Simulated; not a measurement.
# Transmission past a defect: Pt wire along [110], 2 atoms a period, NO placed on top of one Pt, part 2 of 3

What does the defect do to the conductance?

DFT PBE, plane waves, PAW; relaxation of a wire's period (the session's first sound run).

So far, conductance of the lead as this run defines it (G₀): step 3 (bands of the perfect wire) 6.84.

### Step 4. Relaxing the junction

This step: DFT PBE, plane waves, PAW; relaxation of a junction in a wire, ends held.

System of this step: Pt wire along [110], 2 atoms a period, NO placed on top of one Pt. The cell holds 20 atoms: 18 Pt, 1 N and 1 O. Its edges and angles: a = 8.785 Å, b = 8.204 Å, c = 22.325 Å, α = 90.0°, β = 90.0°, γ = 90.0°. Regions: held atoms, 12 atoms (12 Pt); free atoms, 8 atoms (6 Pt, 1 N and 1 O). Vacuum lies along a and b. The structure's axis is c.

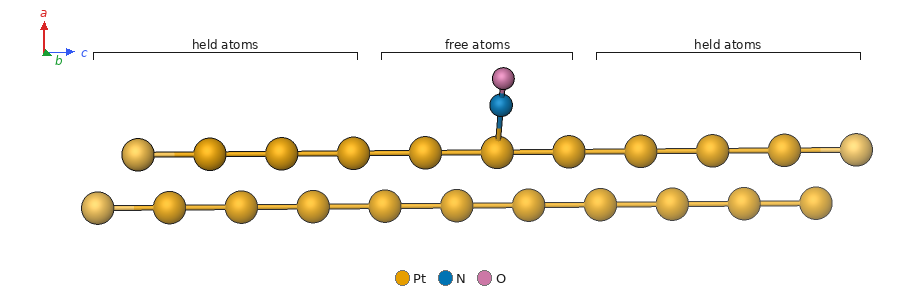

The cell of this step (platinum orange, nitrogen blue, oxygen pink). Some periodic images of atoms are drawn too.

8 atoms at the defect are free to relax, while 12 stay where the perfect wire has them, so that the ends still repeat as a lead.

The input, input.yaml:

```yaml
crystal:
  lattice:
    - [8.785, 0.0, 0.0]
    - [0.0, 8.204, 0.0]
    - [0.0, 0.0, 22.324892856]
  atoms:
    - { symbol: Pt, position: [0.391542048, 0.418335964, 0.0] }
    - { symbol: Pt, position: [0.608457952, 0.581616127, 0.055555556] }
    - { symbol: Pt, position: [0.391542048, 0.418335964, 0.111111111] }
    - { symbol: Pt, position: [0.608457952, 0.581616127, 0.166666667] }
    - { symbol: Pt, position: [0.391542048, 0.418335964, 0.222222222] }
    - { symbol: Pt, position: [0.608457952, 0.581616127, 0.277777778] }
    - { symbol: Pt, position: [0.391542048, 0.418335964, 0.333333333] }
    - { symbol: Pt, position: [0.608457952, 0.581616127, 0.388888889] }
    - { symbol: Pt, position: [0.391542048, 0.418335964, 0.444444444] }
    - { symbol: Pt, position: [0.608457952, 0.581616127, 0.5] }
    - { symbol: Pt, position: [0.391542048, 0.418335964, 0.555555556] }
    - { symbol: Pt, position: [0.608457952, 0.581616127, 0.611111111] }
    - { symbol: Pt, position: [0.391542048, 0.418335964, 0.666666667] }
    - { symbol: Pt, position: [0.608457952, 0.581616127, 0.722222222] }
    - { symbol: Pt, position: [0.391542048, 0.418335964, 0.777777778] }
    - { symbol: Pt, position: [0.608457952, 0.581616127, 0.833333333] }
    - { symbol: Pt, position: [0.391542048, 0.418335964, 0.888888889] }
    - { symbol: Pt, position: [0.608457952, 0.581616127, 0.944444444] }
    - { symbol: "N", position: [0.800866112, 0.727263606, 0.5], spin: 0.4 }
    - { symbol: O, position: [0.90961855, 0.809586094, 0.5], spin: 0.4 }
magnetization:
  spin_polarized: true
kpoints:
  mp_grid: { grid: [1, 1, 2] }
scf:
  occupations: { method: fermi_dirac, width: 0.1 }
hamiltonian:
  xc: pbe
relax:
  constraints: [{ sites: [0, 1, 2, 3, 4, 5, 12, 13, 14, 15, 16, 17] }]
  f_tol: 0.04
  max_steps: 35
```

Launch:

```
dft run input.yaml --threads 16 --pin off --max-ram 61440MiB --backend cuda --events-out ev --progress --plain --runs-dir out --max-vram 78GiB
```

Numbers of over 12 decimals in the logs are rounded to 6 here.

The log of the run:

```text
Warning: crystal.symmetry: narrowed to the stabiliser of the relax constraints — unitary ops 2 → 1; lowered at sites 6, 12 (the operations that carried what is held of a site onto what its image site leaves free; the constrained walk keeps no symmetry that its constraints do not admit)
[...]
Crystal: 20 atoms, lattice volume = 1609.003 Å³
Basis set: ecut = 420 eV, 31477 PW (Γ), exchange–correlation on 120×120×300 points (8 copies of the dense FFT grid, shifted against one another)
Bands: 202, of which v1, the nominal top of the filled ones, is band 168 counted from 1 (167 counted from 0)
Symmetry: 1 space group operations
k-points: 2
[...]
Starting moments: Σ|m| = 0.8 μB on 2 of 20 sites
[...]
SCF iter   1: F=—  HF=-226352.463495 eV  |F-HF|=—  |Δ(HF+E_count)|=         —  Δρ=3.50e-2 (↑3.50e-2 ↓3.25e-2)  dr2=6.05e2  dr2_m=1.56e-1  M=0.087 μB ∫|m|=0.273 μB  β_m=0.30  ethr=3.10e-3  ⟨swp⟩=8.0  Hψ=3311  notcnv=0  defer=1
[...]
SCF iter   2: F=—  HF=-226341.388000 eV  |F-HF|=—  |Δ(HF+E_count)|=    1.11e1  Δρ=2.27e-2 (↑2.27e-2 ↓2.08e-2)  dr2=5.90e1  dr2_m=1.22e-1  M=0.016 μB ∫|m|=0.094 μB  β_m=0.20  ethr=3.10e-3  ⟨swp⟩=4.0  Hψ=2062  notcnv=0  defer=46
[...]
SCF iter  48: F=-226329.951004 eV  HF=-226329.951004 eV  |F-HF|=8.96e-7  |Δ(HF+E_count)|=   1.02e-8  Δρ=3.75e-6 (↑3.75e-6 ↓3.57e-6)  dr2=1.04e-6  dr2_m=1.01e-7  M=-0.001 μB ∫|m|=0.003 μB  ethr=5.89e-10  ⟨swp⟩=2.0  Hψ=1424  notcnv=0
[...]
SCF 1 converged in 48 iterations: F = -226329.951004 eV  dr2 = 1.04e-6
[...]
SCF 3 converged in 24 iterations: F = -226330.115997 eV  dr2 = 7.76e-5
[...]
SCF 5 converged in 19 iterations: F = -226330.847349 eV  dr2 = 9.68e-6
[...]
SCF 7 converged in 22 iterations: F = -226331.214829 eV  dr2 = 3.53e-6
[...]
SCF 9 converged in 26 iterations: F = -226331.547976 eV  dr2 = 3.03e-6
[...]
SCF 11 converged in 28 iterations: F = -226331.592473 eV  dr2 = 1.25e-6
[...]
SCF 13 converged in 28 iterations: F = -226331.630529 eV  dr2 = 9.38e-7
[...]
SCF 15 converged in 38 iterations: F = -226331.638296 eV  dr2 = 1.41e-9
[...]
SCF 17 converged in 20 iterations: F = -226331.645824 eV  dr2 = 3.12e-6
[...]
SCF 19 converged in 34 iterations: F = -226331.648536 eV  dr2 = 8.09e-9
[...]
SCF 21 converged in 33 iterations: F = -226331.648484 eV  dr2 = 3.04e-8
[...]
SCF converged after 33 iterations
Magnetization: -0.0000 μB (167.5000 up, 167.5000 down)
Absolute magnetization: 0.0001 μB (∫|ρ↑−ρ↓|, with the PAW one-centre terms)
[...]
Per-site moments (μB) at R_I (Å): [(-1.455822160409173e-6, 1.023224), (-9.421201910793563e-7, 1.023224), (-1.873853763362741e-6, 1.023224), (-6.815436603321016e-7, 1.023224), (-4.5239347326983573e-7, 1.023224), (1.360146693657669e-6, 1.023224), (-2.083697305842383e-7, 1.046291), (1.92578586003482e-6, 1.032922), (2.6854639760503355e-6, 1.023635), (8.965301598372461e-7, 0.737887), (1.1363004961143591e-6, 1.023635), (1.3390572301936077e-6, 1.040698), (1.6083615535122343e-7, 1.023224), (-1.7975271870516641e-6, 1.023224), (7.423763024010449e-7, 1.023224), ( [...]
Free energy (F): -226331.648484 eV
[...]
Internal energy: -226330.543441 eV  (E = F + TS)
E sigma→0 (E₀):  -226331.095963 eV
Entropy (-TS):   -1.105043 eV (-55.252 meV/atom)
Fermi energy:    -0.595312 eV
[...]
--- Forces (eV/Å), atoms counted from 1 ---
  atom   1  Pt     0.06965144    -0.04234653     0.07757624
  atom   2  Pt    -0.05420644    -0.01207708     0.05312237
  atom   3  Pt    -0.04448561     0.20049530     0.04523180
  atom   4  Pt    -0.09669804    -0.37375854     0.15846432
  atom   5  Pt     0.36147115     0.06738005     0.56876092
  atom   6  Pt    -0.14396744     0.15813995    -0.16573155
  atom   7  Pt    -0.00396616     0.00957622    -0.01092050
  atom   8  Pt     0.00453365    -0.00350023    -0.01724772
  atom   9  Pt    -0.02303665     0.00003690     0.01269303
  atom  10  Pt    -0.00504286     0.01588877     0.01285648
  atom  11  Pt     0.00814367    -0.02574422    -0.01494594
  atom  12  Pt     0.00544776     0.00972213     0.00658903
  atom  13  Pt     0.01538737    -0.22321362    -0.40735070
  atom  14  Pt    -0.21753684     0.09828627    -0.03881248
  atom  15  Pt     0.18455630     0.28133691    -0.02679183
  atom  16  Pt     0.00601764    -0.32630157    -0.14632329
  atom  17  Pt    -0.01681645     0.09946254    -0.01051226
  atom  18  Pt    -0.05733972     0.06830812    -0.10288508
  atom  19  N      0.01271697    -0.00870735     0.01315268
  atom  20  O     -0.00486746     0.00698174    -0.00690320
  max |Σ_I F_I| component: 3.77e-5 eV/Å
--- Relaxed structure (21 steps of the walk, 18 accepted, 0 SCFs on fresh bases) ---
  F+E_penalty+E_count = -226331.64848432 eV   max|allowed force component| = 2.574e-2 eV/Å
  atoms:
    - { symbol: Pt, position: [0.391542048, 0.418335964, 0.0] }
    - { symbol: Pt, position: [0.608457952, 0.581616, 0.055556] }
    - { symbol: Pt, position: [0.391542048, 0.418335964, 0.111111] }
    - { symbol: Pt, position: [0.608457952, 0.581616, 0.166667] }
    - { symbol: Pt, position: [0.391542048, 0.418335964, 0.222222] }
    - { symbol: Pt, position: [0.608457952, 0.581616, 0.277778] }
    - { symbol: Pt, position: [0.367045, 0.475166, 0.335749] }
    - { symbol: Pt, position: [0.632266, 0.460686, 0.380336] }
    - { symbol: Pt, position: [0.396342, 0.411976, 0.449018] }
    - { symbol: Pt, position: [0.641808, 0.543832, 0.495235] }
    - { symbol: Pt, position: [0.388950, 0.497740, 0.555572] }
    - { symbol: Pt, position: [0.642146, 0.491284, 0.615016] }
    - { symbol: Pt, position: [0.391542048, 0.418335964, 0.666667] }
    - { symbol: Pt, position: [0.608457952, 0.581616, 0.722222] }
    - { symbol: Pt, position: [0.391542048, 0.418335964, 0.777778] }
    - { symbol: Pt, position: [0.608457952, 0.581616, 0.833333] }
    - { symbol: Pt, position: [0.391542048, 0.418335964, 0.888889] }
    - { symbol: Pt, position: [0.608457952, 0.581616, 0.944444] }
    - { symbol: N, position: [0.808463, 0.669050, 0.493757] }
    - { symbol: O, position: [0.878825, 0.788593, 0.491587] }
```

Run time: 51 s. Hardware: 1 × NVIDIA GB200 with 16 threads of Arm Neoverse V2, shared host; peak memory 1.5 GiB.

Relaxation path:

| step | energy less that of the first step (eV) | largest force component (eV/Å) |
| --- | --- | --- |
| 1 | 0.0000 | 2.0974 |
| 2 | -0.6714 | 2.0484 |
| 3 | -0.1650 | 6.8340 |
| 4 | -0.8274 | 0.8996 |
| 5 | -0.8963 | 0.7138 |
| 6 | -1.0435 | 0.5259 |
| 7 | -1.2638 | 0.8809 |
| 8 | -1.5190 | 0.5026 |
| 9 | -1.5970 | 0.3815 |
| 10 | -1.6528 | 0.2462 |
| 11 | -1.6415 | 0.5540 |
| 12 | -1.6705 | 0.1449 |
| 13 | -1.6795 | 0.2202 |
| 14 | -1.6442 | 1.3053 |
| 15 | -1.6873 | 0.2248 |
| 16 | -1.6937 | 0.2853 |
| 17 | -1.6948 | 0.0717 |
| 18 | -1.6961 | 0.1540 |
| 19 | -1.6975 | 0.0433 |
| 20 | -1.6975 | 0.0427 |
| 21 | -1.6975 | 0.0257 |

Relaxation steps 3, 11, 14 were tried and not accepted.

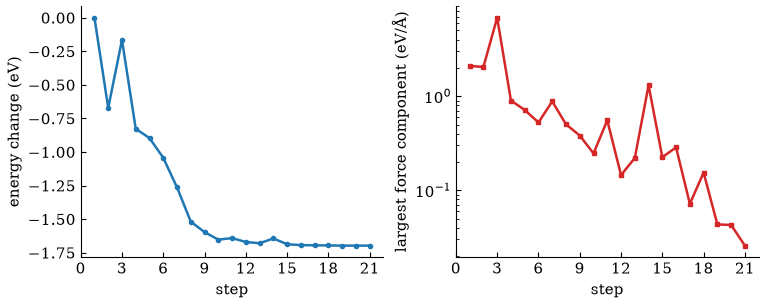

Energy and largest force along the relaxation.

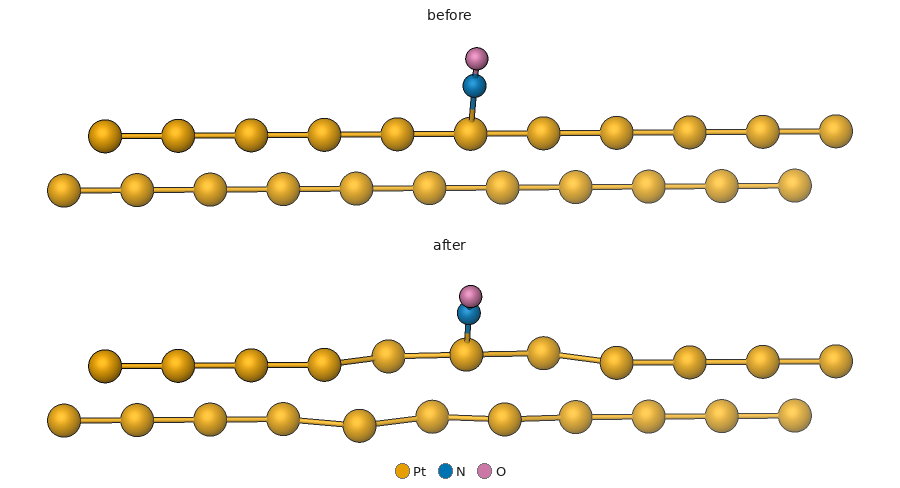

Before and after, at one scale.

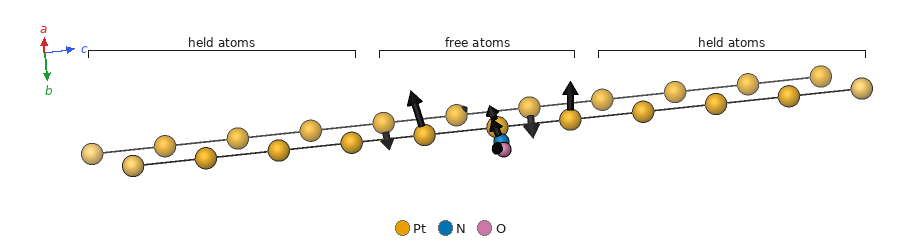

Displacements in the relaxation, exaggerated; the longest in the cell stands for 1.03 Å. Some periodic images of atoms are drawn too.

The atoms that moved most (Å):

| atom | dx | dy | dz | length |
| --- | --- | --- | --- | --- |
| Pt8 | 0.209 | -0.992 | -0.191 | 1.032 |
| Pt12 | 0.296 | -0.741 | 0.087 | 0.803 |
| Pt11 | -0.023 | 0.651 | 0.000 | 0.652 |
| Pt7 | -0.215 | 0.466 | 0.054 | 0.516 |
| N19 | 0.067 | -0.478 | -0.139 | 0.502 |
| Pt10 | 0.293 | -0.310 | -0.106 | 0.440 |
| O20 | -0.271 | -0.172 | -0.188 | 0.372 |
| Pt9 | 0.042 | -0.052 | 0.102 | 0.122 |

Numbers from this step:

| Quantity | Value |
| --- | --- |
| energy at zero smearing | -226331.0960 eV |

The largest force component on a free atom ends at 0.026 eV/Å, under the limit of 0.04. N ends nearest to O at 1.16 Å and Pt at 1.79 Å. 4 atoms of the wire itself, hydrogen apart, moved by over 0.45 Å, up to 1.03 Å.

### Step 5. The open system

This step: DFT PBE, plane waves, PAW; transmission of a junction in a wire.

The cell is now read as a scatterer between two semi-infinite leads, named by two sites one period apart. The scattering states in its self-consistent potential are matched to the leads' states at each energy. One point across is taken; the program will flag that the box is too narrow for that.

The input, input.yaml:

```yaml
crystal:
  lattice:
    - [8.785, 0.0, 0.0]
    - [0.0, 8.204, 0.0]
    - [0.0, 0.0, 22.324892856]
  atoms:
    - { symbol: Pt, position: [0.391542048, 0.418335964, 0.0] }
    - { symbol: Pt, position: [0.608457952, 0.581616127, 0.055555556] }
    - { symbol: Pt, position: [0.391542048, 0.418335964, 0.111111111] }
    - { symbol: Pt, position: [0.608457952, 0.581616127, 0.166666667] }
    - { symbol: Pt, position: [0.391542048, 0.418335964, 0.222222222] }
    - { symbol: Pt, position: [0.608457952, 0.581616127, 0.277777778] }
    - { symbol: Pt, position: [0.3670450416, 0.4751662135, 0.3357494744] }
    - { symbol: Pt, position: [0.6322658297, 0.4606861842, 0.3803358543] }
    - { symbol: Pt, position: [0.3963423074, 0.4119764729, 0.4490180105] }
    - { symbol: Pt, position: [0.641808127, 0.5438324689, 0.4952354397] }
    - { symbol: Pt, position: [0.3889499786, 0.4977396764, 0.5555724173] }
    - { symbol: Pt, position: [0.6421464827, 0.491284052, 0.6150156404] }
    - { symbol: Pt, position: [0.391542048, 0.418335964, 0.666666667] }
    - { symbol: Pt, position: [0.608457952, 0.581616127, 0.722222222] }
    - { symbol: Pt, position: [0.391542048, 0.418335964, 0.777777778] }
    - { symbol: Pt, position: [0.608457952, 0.581616127, 0.833333333] }
    - { symbol: Pt, position: [0.391542048, 0.418335964, 0.888888889] }
    - { symbol: Pt, position: [0.608457952, 0.581616127, 0.944444444] }
    - { symbol: "N", position: [0.8084625468, 0.6690498009, 0.4937568519] }
    - { symbol: O, position: [0.8788253976, 0.7885931688, 0.4915866867] }
kpoints:
  mp_grid: { grid: [1, 1, 4] }
scf:
  occupations: { method: fermi_dirac, width: 0.05 }
hamiltonian:
  xc: pbe
output:
  transmission:
    e_range: [-1.5, 1.5]
    de: 0.035
    kmesh: [1, 1]
    reduced_basis: true
    leads: [[16, 0]]
  dos: { projected: true, e_range: [-4, 3] }
  write_potential: true
  write_density: true
  volumetric_format: npy
  elf: true
```

The log of the run:

```text
[...]
Crystal: 20 atoms, lattice volume = 1609.003 Å³
Basis set: ecut = 420 eV, 31477 PW (Γ)
Bands: 201, of which v1, the nominal top of the filled ones, is band 168 counted from 1 (167 counted from 0)
Symmetry: 1 space group operations
[...]
k-points: 3 of 4 (time reversal used)
[...]
SCF iter   1: F=—  HF=-226331.690808 eV  |F-HF|=—  |Δ(HF+E_count)|=         —  Δρ=1.24e-2  dr2=6.79e0  ethr=1.77e-3  ⟨swp⟩=6.0  Hψ=2189  notcnv=0  defer=32
[...]
SCF iter   6: F=—  HF=-226331.219193 eV  |F-HF|=—  |Δ(HF+E_count)|=   3.60e-3  Δρ=1.90e-4  dr2=1.21e-3  ethr=1.53e-6  ⟨swp⟩=2.0  Hψ=777  notcnv=0  defer=48
[...]
SCF iter  11: F=—  HF=-226331.216413 eV  |F-HF|=—  |Δ(HF+E_count)|=   7.74e-8  Δρ=3.80e-6  dr2=5.49e-7  ethr=7.39e-10  ⟨swp⟩=2.0  Hψ=719  notcnv=0  defer=48
[...]
SCF iter  13: F=-226331.216413 eV  HF=-226331.216413 eV  |F-HF|=1.71e-8  |Δ(HF+E_count)|=   1.62e-8  Δρ=7.89e-7  dr2=2.18e-8  ethr=2.99e-11  ⟨swp⟩=16.0  Hψ=1798  notcnv=0
SCF 1 converged in 13 iterations: F = -226331.216413 eV  dr2 = 2.18e-8
[...]
transmission: 6 of 52 steps passed
transmission: 11 of 52 steps passed
[...]
transmission: 52 of 52 steps passed
[...]
SCF converged after 13 iterations
[...]
--- Transmission ---
  basis      : 635 plane waves across, 52 finite elements along
  points     : 1, standing for a mesh of 1 x 1
  on the GPU : 1 of these points
  unconverged: the k-mesh may be too coarse, since an axis without vacuum has one point: set a kmesh with more there, and mesh_tolerance
[...]
crystal 0  : Pt2, at the sites [16, 0], period 2.4805 Å, over 14.88 Å; its Hamiltonian steps by up to 34.4 meV: too much for a lead, lay more layers or, if its atoms are ordered, name the step of that order
[...]
filled         : 23.4 meV over the level at which it is neutral
    channels       : 7.000000e0 a spin
[...]
junction   : crystal 0 to crystal 0, 0.62 to 20.46 Å
    transmission   : 2.434775e0 a spin
    conductance    : 2.5486e14 S/m² at 300 K (2.5499e14 on every other energy)
    error estimate : 0.0 % from the energy spacing and 0.1 % from band edges of the leads and from resonances (wavevectors taken as independent; lower de), 7.0 % from the steps of its leads' Hamiltonians or their offsets (lay more layers), 1.4 % from the distance to neutral
    resistance     : 2.5067e-3 Ω µm² beyond half of each lead's own
```

It took 36 s on 1 × NVIDIA GB200 with 16 threads; peak memory 6.2 GiB; 6.3 min of CPU time.

This step gave:

```
energy at zero smearing                             : -226331.0713 eV
transmission at the Fermi level (a spin, zone mean) : 2.435
potential step in the lower lead                    : 34.4 meV
conductance of the junction                         : 2.371 G₀
```

Table of transmission, one spin by energy, zero at the Fermi level:

| energy (eV) | transmission, one spin |
| --- | --- |
| -1.395 | 2.73 |
| -1.185 | 3.38 |
| -1.150 | 3.49 |
| -1.010 | 3.29 |
| -0.800 | 2.20 |
| -0.590 | 2.01 |
| -0.415 | 1.74 |
| -0.205 | 2.19 |
| -0.030 | 2.45 |
| 0.005 | 2.44 |
| 0.215 | 1.88 |
| 0.390 | 1.27 |
| 0.600 | 1.36 |
| 0.810 | 1.26 |
| 0.985 | 0.905 |
| 1.195 | 1.01 |
| 1.405 | 1.42 |

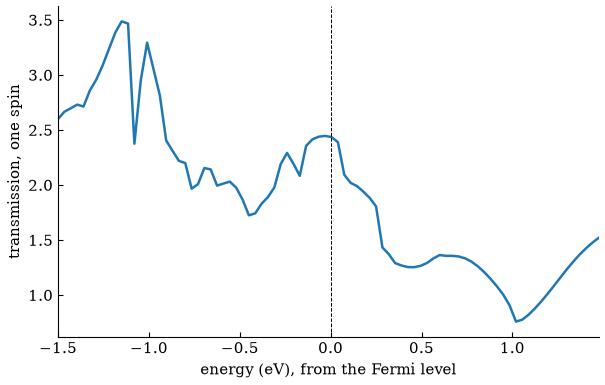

Transmission, one spin, plotted against energy.

(Continued in part 3 of 3.)

[Logs are printed without paths, hosts, clocks, repeated set-up lines and the standing remarks that a program may print on its own settings, such as how far it seeks lower states.]

[Hosts, paths, dates, database ids (printed as entryN), source tags and the programs' standing remarks are cut or masked in the printed files.]
